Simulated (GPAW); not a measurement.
**BN in line between two W chains: transmission at several levels**

Wanted: the zero-bias transmission of BN in line between two W chains on a ladder of levels, with run times.

Method: GPAW LCAO, PAW setups; Landauer transmission from Green's functions with principal layers (ASE), zero bias, in GPAW 26.7.0.

## 1. The starting structure

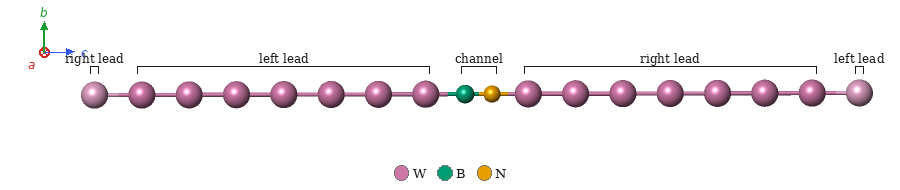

The cell as given, from the side, with the c axis across the page (tungsten pink, boron teal, nitrogen orange). Some periodic images of atoms are drawn too.

The cell holds 16 atoms: 14 W, 1 B and 1 N. Cell: a = 9.000 Å, b = 9.000 Å, c = 34.125 Å, α = 90.0°, β = 90.0°, γ = 90.0°. Regions: left lead, 7 atoms (7 W); channel, 2 atoms (1 B and 1 N); right lead, 7 atoms (7 W). Vacuum lies along a and b. The structure is stacked along c, and the current runs across the ab planes.

## 2. Double-zeta polarised basis

Localised orbitals split the wire into layers that couple to their neighbours alone, which is what the Green's function method needs; double zeta with polarisation is the usual level for numbers.

Input file run.py:

```python
import json
import numpy as np
from ase import Atoms
from ase.transport.calculators import TransportCalculator
from gpaw import GPAW, FermiDirac
from gpaw.lcao.tools import get_lcao_hamiltonian
from scipy.linalg import eigh

# The junction with lead layers at both ends, along the third cell vector
device = Atoms(
    ['W', 'W', 'W', 'W', 'W', 'W', 'W', 'B', 'N', 'W', 'W', 'W', 'W', 'W', 'W', 'W'],
    positions=[
        [4.50000, 4.50000, 1.12500],
        [4.50000, 4.50000, 3.37500],
        [4.50000, 4.50000, 5.62500],
        [4.50000, 4.50000, 7.87500],
        [4.50000, 4.50000, 10.12500],
        [4.50000, 4.50000, 12.37500],
        [4.50000, 4.50000, 14.62500],
        [4.50000, 4.50000, 16.49620],
        [4.50000, 4.50000, 17.77620],
        [4.50000, 4.50000, 19.50000],
        [4.50000, 4.50000, 21.75000],
        [4.50000, 4.50000, 24.00000],
        [4.50000, 4.50000, 26.25000],
        [4.50000, 4.50000, 28.50000],
        [4.50000, 4.50000, 30.75000],
        [4.50000, 4.50000, 33.00000]],
    cell=[[9.0, 0.0, 0.0], [0.0, 9.0, 0.0], [0.0, 0.0, 34.125]],
    pbc=True)

# One principal layer of the lead: the first 5 atoms of the device
lead = Atoms(
    ['W', 'W', 'W', 'W', 'W'],
    positions=[
        [4.50000, 4.50000, 1.12500],
        [4.50000, 4.50000, 3.37500],
        [4.50000, 4.50000, 5.62500],
        [4.50000, 4.50000, 7.87500],
        [4.50000, 4.50000, 10.12500]],
    cell=[[9.0, 0.0, 0.0], [0.0, 9.0, 0.0], [0.0, 0.0, 11.25]],
    pbc=True)

settings = dict(mode='lcao', basis='dzp', xc='PBE', h=0.18,
                occupations=FermiDirac(0.1), maxiter=250,
                mixer=dict(beta=0.1, nmaxold=8, weight=100.0),
                convergence=dict(density=0.0001))
energies = np.arange(-2, 2 + 1e-9, 0.05)
eta = 0.0001
n1, n2 = 1, 1
# k and -k transmit alike, so half of the mesh across the current serves
mesh = [(i, j) for i in range(n1) for j in range(n2) if (i, j) <= (-i % n1, -j % n2)]
weights = np.array([1 if (i, j) == (-i % n1, -j % n2) else 2 for i, j in mesh]) / (n1 * n2)

# [... helper functions left out ...]
fermi_lead = ground_state(lead, (1, 1, 10), 'lead.txt')
fermi_device = ground_state(device, (1, 1, 3), 'device.txt')
# [... loop over the mesh left out, but for ...]
        # Shift the lead onto the potential of the device's first layer
        shift = ((H[:, 0, 0] - H0[:, 0, 0]) / S0[0, 0]).real.mean()
# [...]
kT = 8.617333e-5 * 200
bias = [0.1, 0.2, 0.5, 1.0, 1.5, 2.0]
# [... integrals and printing left out ...]
```

On the command line:

```
$ OMP_NUM_THREADS=1 OPENBLAS_NUM_THREADS=1 python run.py
```

Log:

```text
basis functions: device 432, principal layer 145
Fermi level: lead -2.6611 eV, device -2.7692 eV; lead shifted by -0.0223 eV
largest coupling past the next layer 7.88e-06 eV, largest misfit of the first layer 0.176 eV
  E-E_F (eV)   T (one spin)  [channel counts left out]
    -2.000    8.6502e-01
    -1.950    8.8519e-01
    -1.900    9.0460e-01
    -1.850    9.2296e-01
    -1.800    9.3997e-01
    -1.750    9.5544e-01
    -1.700    9.6929e-01
    -1.650    9.8096e-01
    -1.600    9.9089e-01
    -1.550    9.9903e-01
    -1.500    1.0056e+00
    -1.450    1.0108e+00
    -1.400    1.0149e+00
    -1.350    1.0184e+00
    -1.300    1.0216e+00
    -1.250    1.0250e+00
[...]
1.650    1.0962e+00
     1.700    4.5556e-02
     1.750    4.4932e-02
     1.800    4.4344e-02
     1.850    4.3717e-02
     1.900    4.3115e-02
     1.950    4.2502e-02
     2.000    4.1876e-02
conductance at 200 K: 1.4804 G0 a cell; thermopower -0.7115 uV/K
current from the zero-bias T(E) at 0.1 V: 11.466 uA
current from the zero-bias T(E) at 0.2 V: 22.911 uA
current from the zero-bias T(E) at 0.5 V: 56.914 uA
current from the zero-bias T(E) at 1.0 V: 111.58 uA
current from the zero-bias T(E) at 1.5 V: 163.19 uA
current from the zero-bias T(E) at 2.0 V: 212.7 uA
```

It took 4.9 min on 1 thread of Arm Neoverse V2, shared host; peak memory 2 GiB.

This step gave:

- conductance: 1.480 G₀
- largest coupling past the next principal layer: 7.88e-6 eV
- largest misfit of the first principal layer: 0.1765 eV
- shift that aligns the lead: -0.02225 eV
- basis functions of the junction: 432
- basis functions of a principal layer: 145
- transmission at the Fermi level (one spin): 1.481

One spin. Transmission, zone mean against energy, zero at the Fermi level:

```csv
energy (eV),"transmission, zone mean"
-2.000,0.865
-1.800,0.940
-1.600,0.991
-1.400,1.01
-1.200,1.03
-1.000,1.06
-0.800,1.12
-0.600,1.21
-0.400,1.32
-0.200,1.42
0.000,1.48
0.200,1.50
0.400,1.49
0.600,1.47
0.800,1.46
1.000,1.47
1.200,1.49
1.400,1.44
1.600,1.13
1.800,0.0443
2.000,0.0419
```

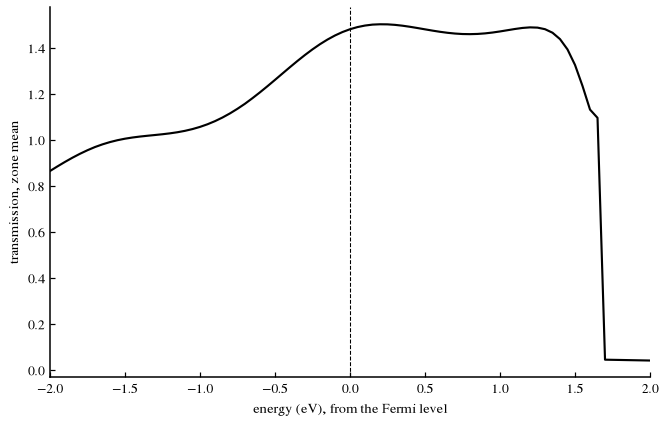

Transmission, zone mean, plotted against energy.

Not self-consistent under bias; the bias window is split evenly. Table of current through one cell, from the zero-bias transmission by bias:

```
bias (V)  current through one cell, from the zero-bias transmission (μA)
   0.100                                                            11.5
   0.200                                                            22.9
   0.500                                                            56.9
   1.000                                                             112
   1.500                                                             163
   2.000                                                             213
```

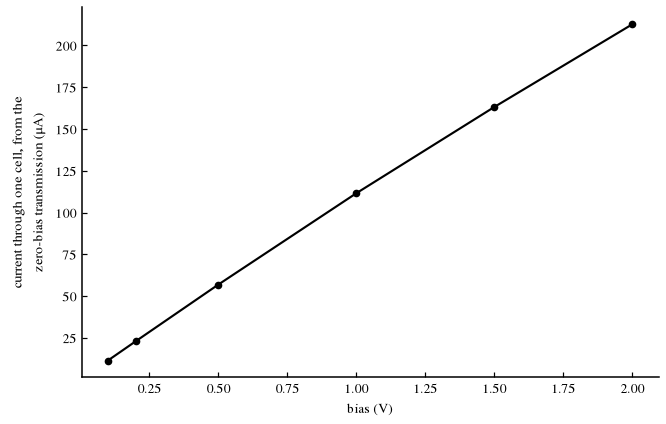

Current through one cell, from the zero-bias transmission against bias.

Table of transmission of the three most open eigenchannels by energy, zero at the Fermi level:

```
energy (eV)  channel 1  channel 2  channel 3
     -2.000      0.402      0.402     0.0604
     -1.800      0.439      0.439     0.0628
     -1.600      0.463      0.463     0.0650
     -1.400      0.474      0.474     0.0664
     -1.200      0.480      0.480     0.0679
     -1.000      0.494      0.494     0.0694
     -0.800      0.522      0.522     0.0707
     -0.600      0.568      0.568     0.0715
     -0.400      0.622      0.622     0.0715
     -0.200      0.672      0.672     0.0705
      0.000      0.706      0.706     0.0687
      0.200      0.718      0.718     0.0662
      0.400      0.714      0.714     0.0631
      0.600      0.705      0.705     0.0597
      0.800      0.701      0.701     0.0561
      1.000      0.709      0.709     0.0528
      1.200      0.719      0.719     0.0499
      1.400      0.695      0.695     0.0474
      1.600      0.543      0.543     0.0452
      1.800     0.0430    0.00127     1.7e-5
      2.000     0.0409    0.00101     5.5e-9
```

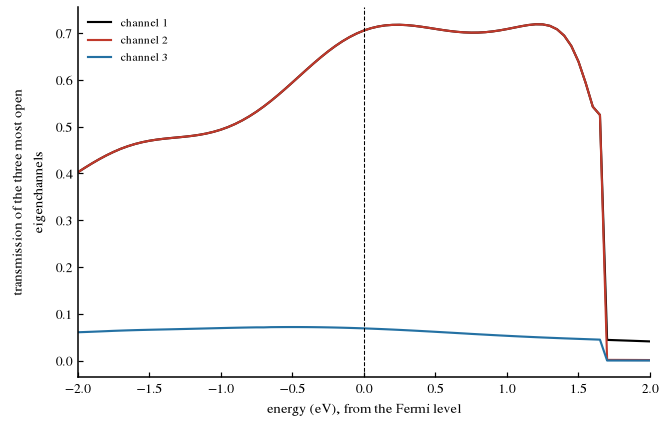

Transmission of the three most open eigenchannels against energy.

Couplings past the next layer reach 7.9e-6 eV, small enough to drop; the matrix elements of the cell's first layer differ from the bulk lead's by up to 0.18 eV. That layer keeps its own values in the calculation, and only beyond it is the lead taken as perfect. The Fermi levels of lead and junction count from different zeros of potential, one for each periodic cell; with both set to zero, the small remaining shift is what aligns them. Without spin-orbit coupling, which is large for these atoms, channel counts and T are those of the scalar-relativistic bands. By hand: G = 1.480 × 77.48 μS = 115 μS, a resistance of 8.72 kΩ; at 0.1 V a linear junction would pass 11.5 μA, and the integral over the bias window gives 11.5 μA.

## 3. GPAW, szp: basis = "szp(dzp)"

The second zeta is dropped, the polarisation orbitals stay.

run.py, as its differences from that of step 2:

```diff
@@ -43,3 +43,3 @@
 
-settings = dict(mode='lcao', basis='dzp', xc='PBE', h=0.18,
+settings = dict(mode='lcao', basis='szp(dzp)', xc='PBE', h=0.18,
                 occupations=FermiDirac(0.1), maxiter=250,
```

Log:

```text
basis functions: device 242, principal layer 80
Fermi level: lead -2.6335 eV, device -2.7918 eV; lead shifted by -0.0172 eV
largest coupling past the next layer 7.88e-06 eV, largest misfit of the first layer 0.167 eV
  E-E_F (eV)   T (one spin)  [channel counts left out]
    -2.000    8.4932e-01
    -1.950    8.7021e-01
    -1.900    8.9029e-01
    -1.850    9.0921e-01
    -1.800    9.2663e-01
    -1.750    9.4195e-01
    -1.700    9.5635e-01
    -1.650    9.6820e-01
    -1.600    9.7819e-01
    -1.550    9.8643e-01
    -1.500    9.9314e-01
    -1.450    9.9862e-01
    -1.400    1.0032e+00
    -1.350    1.0073e+00
    -1.300    1.0113e+00
    -1.250    1.0156e+00
[...]
1.650    1.1425e+00
     1.700    1.1455e+00
     1.750    3.8978e-02
     1.800    3.8401e-02
     1.850    3.7792e-02
     1.900    3.7217e-02
     1.950    3.6639e-02
     2.000    3.6055e-02
conductance at 200 K: 1.4809 G0 a cell; thermopower -0.6627 uV/K
current from the zero-bias T(E) at 0.1 V: 11.471 uA
current from the zero-bias T(E) at 0.2 V: 22.92 uA
current from the zero-bias T(E) at 0.5 V: 56.94 uA
current from the zero-bias T(E) at 1.0 V: 111.63 uA
current from the zero-bias T(E) at 1.5 V: 163.22 uA
current from the zero-bias T(E) at 2.0 V: 212.51 uA
```

Run time: 2.8 min. Hardware: 1 thread; peak memory 1.9 GiB.

This step gave:

- conductance: 1.481 G₀
- largest misfit of the first principal layer: 0.1666 eV
- shift that aligns the lead: -0.01716 eV
- basis functions of the junction: 242
- basis functions of a principal layer: 80
- transmission at the Fermi level (one spin): 1.482

One spin. Table of transmission, zone mean by energy, zero at the Fermi level:

| energy (eV) | transmission, zone mean |
| --- | --- |
| -2.000 | 0.849 |
| -1.800 | 0.927 |
| -1.600 | 0.978 |
| -1.400 | 1.00 |
| -1.200 | 1.02 |
| -1.000 | 1.05 |
| -0.800 | 1.12 |
| -0.600 | 1.21 |
| -0.400 | 1.32 |
| -0.200 | 1.42 |
| 0.000 | 1.48 |
| 0.200 | 1.50 |
| 0.400 | 1.49 |
| 0.600 | 1.46 |
| 0.800 | 1.45 |
| 1.000 | 1.46 |
| 1.200 | 1.48 |
| 1.400 | 1.45 |
| 1.600 | 1.23 |
| 1.800 | 0.0384 |
| 2.000 | 0.0361 |

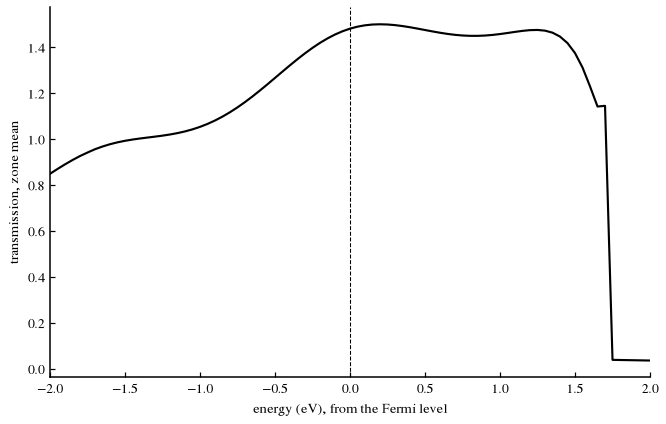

Transmission, zone mean against energy.

Not self-consistent under bias; the bias window is split evenly. The current through one cell, from the zero-bias transmission by bias:

```
bias (V)  current through one cell, from the zero-bias transmission (μA)
   0.100                                                            11.5
   0.200                                                            22.9
   0.500                                                            56.9
   1.000                                                             112
   1.500                                                             163
   2.000                                                             213
```

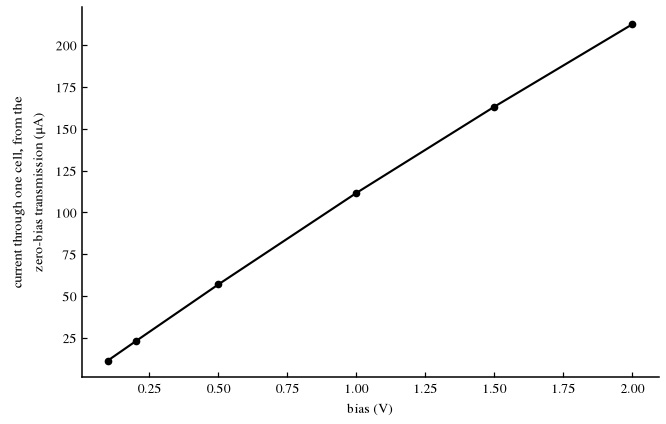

Current through one cell, from the zero-bias transmission against bias.

The transmission of the three most open eigenchannels by energy, zero at the Fermi level:

```csv
energy (eV),channel 1,channel 2,channel 3
-2.0000,0.398,0.398,0.0541
-1.7500,0.442,0.442,0.0580
-1.5000,0.466,0.466,0.0608
-1.2500,0.476,0.476,0.0627
-1.0000,0.494,0.494,0.0647
-0.7500,0.536,0.536,0.0661
-0.5000,0.600,0.600,0.0665
-0.2500,0.666,0.666,0.0656
0.0000,0.709,0.709,0.0634
0.2500,0.719,0.719,0.0601
0.5000,0.709,0.709,0.0560
0.7500,0.700,0.700,0.0517
1.0000,0.705,0.705,0.0477
1.2500,0.716,0.716,0.0443
1.5000,0.667,0.667,0.0413
1.7500,0.0386,3.8e-4,2.0e-5
2.0000,0.0358,2.5e-4,7.5e-9
```

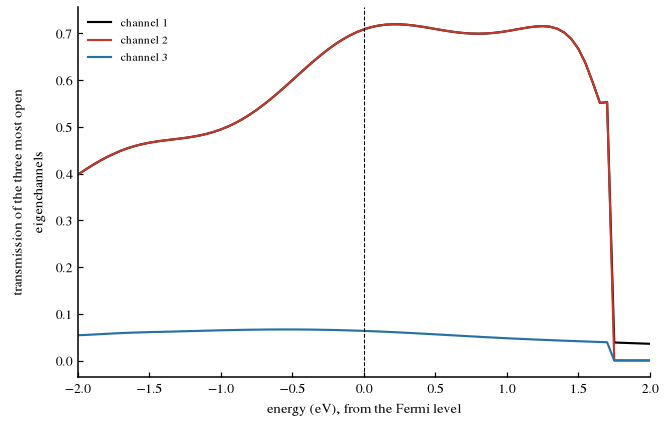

Transmission of the three most open eigenchannels against energy.

The conductance equals that of the dzp run to 0.2 %.

## 4. Minimal basis

The minimal basis is the cheapest rung: no second zeta and no polarisation.

run.py, as its differences from that of step 3:

```diff
@@ -43,3 +43,3 @@
 
-settings = dict(mode='lcao', basis='szp(dzp)', xc='PBE', h=0.18,
+settings = dict(mode='lcao', basis='sz(dzp)', xc='PBE', h=0.18,
                 occupations=FermiDirac(0.1), maxiter=250,
```

Log:

```text
basis functions: device 190, principal layer 65
Fermi level: lead -2.6779 eV, device -2.8385 eV; lead shifted by -0.0176 eV
largest coupling past the next layer 7.88e-06 eV, largest misfit of the first layer 0.151 eV
  E-E_F (eV)   T (one spin)  [channel counts left out]
    -2.000    8.9428e-01
    -1.950    9.1567e-01
    -1.900    9.3604e-01
[...]
1.950    3.3780e-02
     2.000    3.3264e-02
conductance at 200 K: 1.5 G0 a cell; thermopower -0.7206 uV/K
current from the zero-bias T(E) at 0.1 V: 11.619 uA
current from the zero-bias T(E) at 0.2 V: 23.217 uA
current from the zero-bias T(E) at 0.5 V: 57.701 uA
current from the zero-bias T(E) at 1.0 V: 113.26 uA
current from the zero-bias T(E) at 1.5 V: 165.83 uA
current from the zero-bias T(E) at 2.0 V: 216.2 uA
```

Run time: 2 min. Hardware: 1 thread; peak memory 1.8 GiB.

Numbers from this step:

```yaml
conductance: 1.500 G₀
largest_misfit_of_the_first_principal_layer: 0.1506 eV
shift_that_aligns_the_lead: -0.01758 eV
basis_functions_of_the_junction: 190
basis_functions_of_a_principal_layer: 65
transmission_at_the_fermi_level_one_spin: 1.501
```

One spin. Transmission, zone mean against energy, zero at the Fermi level:

| energy (eV) | transmission, zone mean |
| --- | --- |
| -2.0000 | 0.894 |
| -1.7500 | 0.988 |
| -1.5000 | 1.03 |
| -1.2500 | 1.05 |
| -1.0000 | 1.08 |
| -0.7500 | 1.16 |
| -0.5000 | 1.28 |
| -0.2500 | 1.41 |
| 0.0000 | 1.50 |
| 0.2500 | 1.53 |
| 0.5000 | 1.51 |
| 0.7500 | 1.48 |
| 1.0000 | 1.49 |
| 1.2500 | 1.52 |
| 1.5000 | 1.47 |
| 1.7500 | 1.19 |
| 2.0000 | 0.0333 |

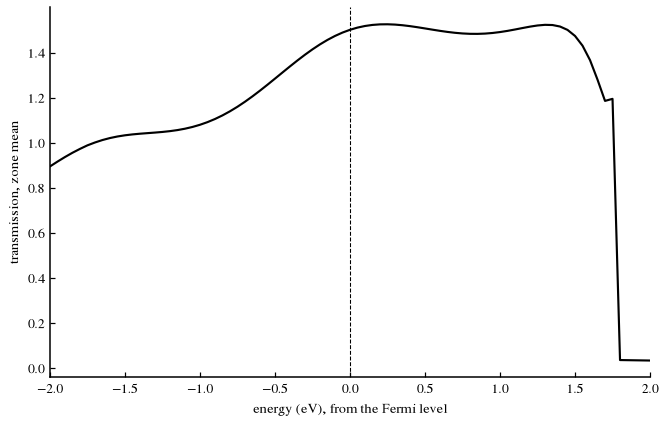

Transmission, zone mean against energy.

The conductance, 1.50 G₀, lies 1.3 % above that of the dzp run.

## 5. RPBE in the dzp basis: xc = "RPBE"

Back in the dzp basis, the functional changes from PBE to RPBE, to set the spread between functionals beside that between bases.

run.py, as its differences from that of step 4:

```diff
@@ -43,3 +43,3 @@
 
-settings = dict(mode='lcao', basis='sz(dzp)', xc='PBE', h=0.18,
+settings = dict(mode='lcao', basis='dzp', xc='RPBE', h=0.18,
                 occupations=FermiDirac(0.1), maxiter=250,
```

Log:

```text
basis functions: device 432, principal layer 145
Fermi level: lead -2.5814 eV, device -2.6854 eV; lead shifted by -0.0233 eV
largest coupling past the next layer 7.82e-06 eV, largest misfit of the first layer 0.178 eV
  E-E_F (eV)   T (one spin)  [channel counts left out]
    -2.000    8.7530e-01
    -1.950    8.9474e-01
    -1.900    9.1327e-01
[...]
1.950    4.4823e-02
     2.000    4.4184e-02
conductance at 200 K: 1.4741 G0 a cell; thermopower -0.6746 uV/K
current from the zero-bias T(E) at 0.1 V: 11.418 uA
current from the zero-bias T(E) at 0.2 V: 22.815 uA
current from the zero-bias T(E) at 0.5 V: 56.688 uA
current from the zero-bias T(E) at 1.0 V: 111.2 uA
current from the zero-bias T(E) at 1.5 V: 162.74 uA
current from the zero-bias T(E) at 2.0 V: 212.2 uA
```

The job ended after 4.7 min (1 thread; peak memory 2 GiB).

This step gave:

* conductance: 1.474 G₀
* largest coupling past the next principal layer: 7.82e-6 eV
* largest misfit of the first principal layer: 0.1778 eV
* shift that aligns the lead: -0.02330 eV
* basis functions of the junction: 432
* basis functions of a principal layer: 145
* transmission at the Fermi level (one spin): 1.475

One spin. Transmission, zone mean against energy, zero at the Fermi level:

| energy (eV) | transmission, zone mean |
| --- | --- |
| -2.000 | 0.875 |
| -1.800 | 0.947 |
| -1.600 | 0.993 |
| -1.400 | 1.01 |
| -1.200 | 1.03 |
| -1.000 | 1.06 |
| -0.800 | 1.12 |
| -0.600 | 1.21 |
| -0.400 | 1.32 |
| -0.200 | 1.41 |
| 0.000 | 1.47 |
| 0.200 | 1.49 |
| 0.400 | 1.48 |
| 0.600 | 1.46 |
| 0.800 | 1.46 |
| 1.000 | 1.47 |
| 1.200 | 1.48 |
| 1.400 | 1.42 |
| 1.600 | 1.08 |
| 1.800 | 0.0467 |
| 2.000 | 0.0442 |

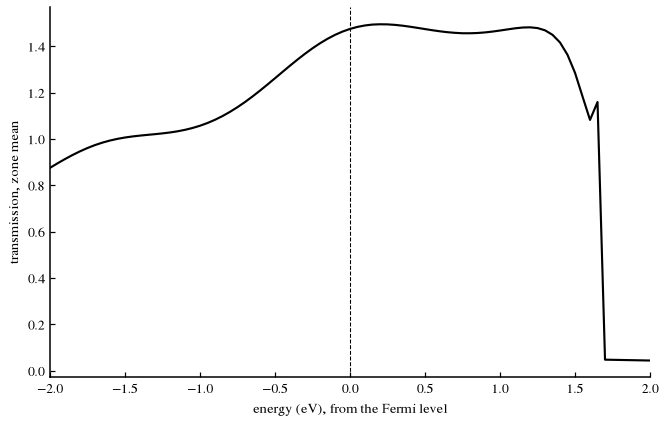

Transmission, zone mean against energy.

The conductance, 1.47 G₀, lies 0.4 % below that of the dzp run.

## 6. Cost and result by level

Times are for 1 thread of Arm Neoverse V2, shared host. The runs compared:

```csv
no.,run,conductance (G₀),time,memory (GiB)
1,dzp,1.480,4.9 min,2
2,szp,1.481,2.8 min,1.9
3,sz,1.500,2 min,1.8
4,dzp RPBE,1.474,4.7 min,2
```

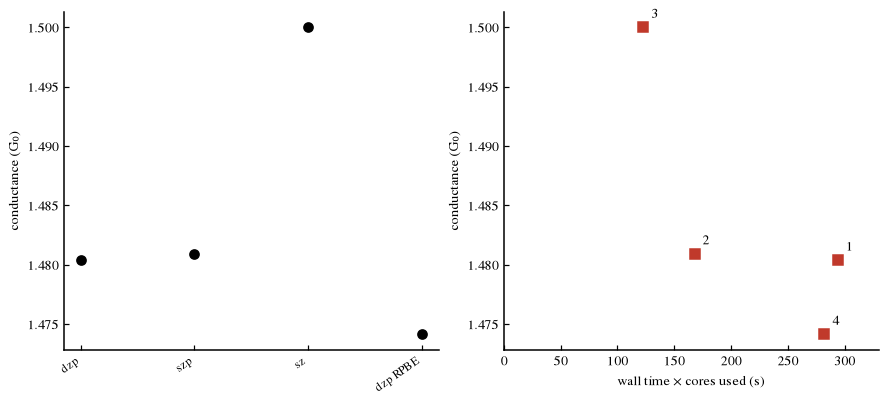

The series as plots; the last panel sets the first result against cost, with the runs numbered as in the table.

(Part 1 of 2 ends here.)

[Logs are printed without paths, hosts, clocks, repeated set-up lines and the standing remarks that a program may print on its own settings, such as how far it seeks lower states.]

[Hosts, paths, dates, database ids (printed as entryN), source tags and the programs' standing remarks are cut or masked in the printed files.]
